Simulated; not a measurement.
# The band structure of 2H-MoSSe bilayer

2H-MoSSe bilayer, a = 3.215 Å in the plane. The plot shows bands calculated with the PBE functional (a plane-wave cutoff of 420 eV and 18 × 18 × 1 k-points). Zero is the top of the valence band.

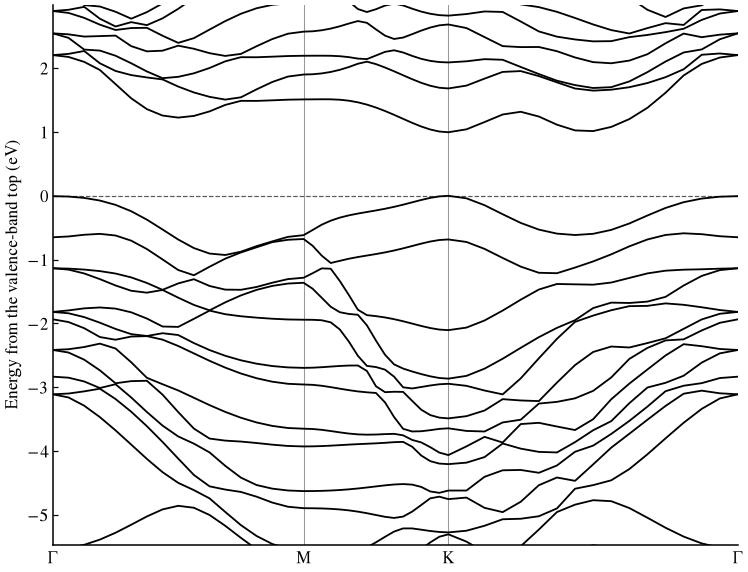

**Where on the path does the valence band peak?** At K.

**Where does the lowest empty state lie?** At K.

**Is the gap on this path direct, and how large is it?** Direct, 1.00 eV.

PBE as a rule gives too small a gap, so the measured one is probably larger. Spin–orbit coupling isn't included.

The run (SCF, bands and DOS, PBE-D3(BJ), MoSeS, 6 atoms, k-mesh 18×18×1, cutoff 420 eV) took 26 s on 4 threads of Intel Xeon Platinum 8488C (Sapphire Rapids), shared host.
